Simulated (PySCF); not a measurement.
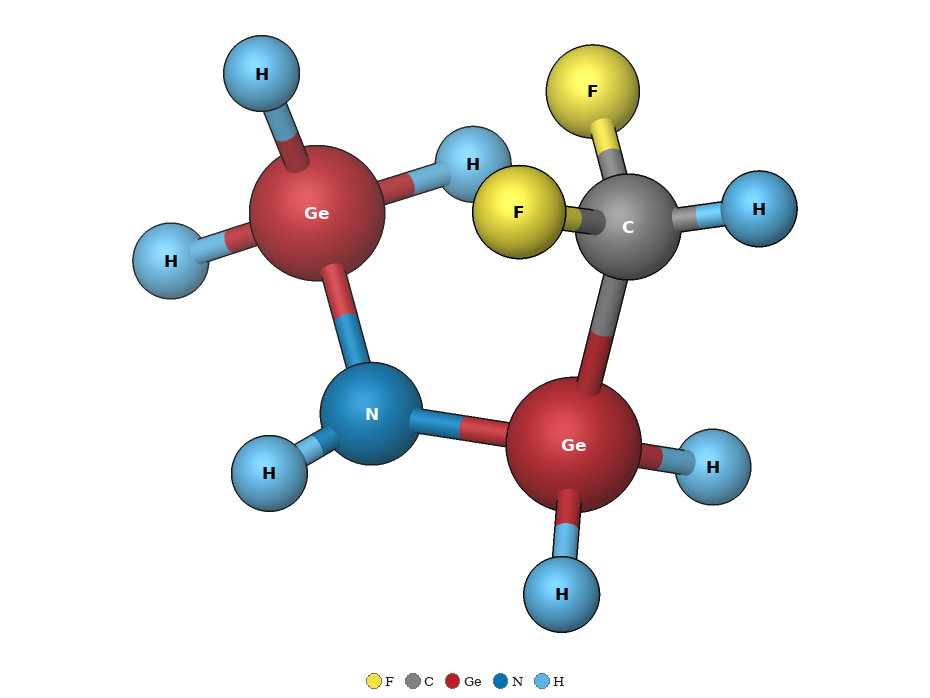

The picture shows a molecular structure as a ball-and-stick model. Every bond is drawn as one stick, whatever its order.

Geometry: an end point of a reaction path computed with GFN2-xTB.

> Count the atoms of each element.

CH₇F₂Ge₂N, 13 atoms: 1 carbon, 7 hydrogen, 2 fluorine, 2 germanium and 1 nitrogen.

> Count the bonded pairs by element.

5 Ge–H, 2 C–F, 2 Ge–N, 1 C–Ge, 1 C–H, 1 N–H.

> Name functional groups in it.

Among them: C–F bond.

Timing: the PBE0/pcSseg-1 NMR shielding run behind this (13 atoms in its input) took 63 s of wall time on one thread (processor not recorded).
